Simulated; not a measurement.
SbMo (built on the sites of a database entry of MoP), space group P-6m2: vibrational modes at Γ.

Level of theory: DFT PBEsol, scalar-relativistic, plane waves, norm-conserving pseudopotentials. Settings: cutoff 1088.46 eV, 12×12×12 k-mesh, Methfessel-Paxton occupations, smearing width 0.15 eV. With no gap, or one that is small against the smearing, the frequencies hang on the k mesh and the smearing, most of all near Kohn anomalies. The phonon runs are without spin polarisation, although the cell has an odd electron count. Spin-orbit coupling is left out, which can matter for the heavy elements here. The starting cell was built on a prototype and not taken from a measurement, so the phase need not exist.

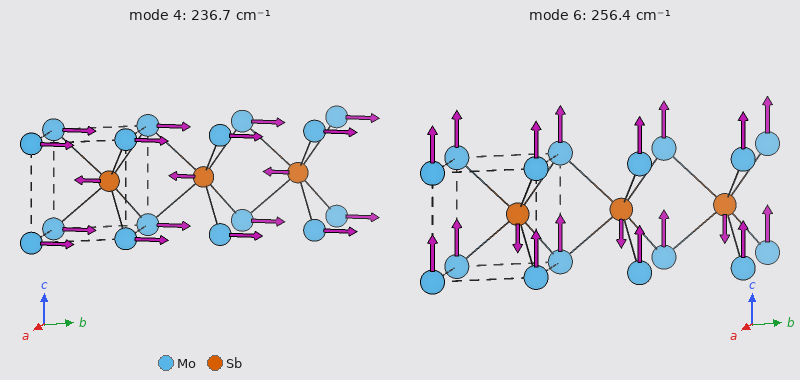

Displacement patterns of modes 4 and 6 at Γ; arrows are exaggerated. Bonds to atoms that aren't drawn are left out. 1×3×1 cells are drawn. Some periodic images of atoms are drawn too.

Question: Describe the result.

The highest mode in this list at Γ, 256.4 cm⁻¹, has its largest share on Mo (56 % of the kinetic energy). 2 atoms give 6 modes, of which three are translations at zero and 3 are optical. In the optical mode the centre of mass rests, so Mo takes the share M(Sb)/(M(Mo) + M(Sb)) = 56 % of the kinetic energy.

Patterns of degenerate modes are one choice out of their space. The modes at Γ (shares of kinetic energy by element, %):

| mode | frequency (cm⁻¹) | symmetry | Mo % | Sb % |
| --- | --- | --- | --- | --- |
| 1 | 0.0 | acoustic | 44 | 56 |
| 2 | 0.0 | acoustic | 44 | 56 |
| 3 | 0.0 | acoustic | 44 | 56 |
| 4 | 236.7 | E' | 56 | 44 |
| 5 | 236.7 | E' | 56 | 44 |
| 6 | 256.4 | A2'' | 56 | 44 |

Cost of the run (DFPT phonons, PBEsol, SbMo, 2 atoms, k-mesh 12×12×12, cutoff 1088.5 eV): 4.2 min of wall time on 4 threads of AMD EPYC 7R43 (Zen 3), shared host.

[Hosts, paths, dates, database ids (printed as entryN), source tags and the programs' standing remarks are cut or masked in the printed files.]
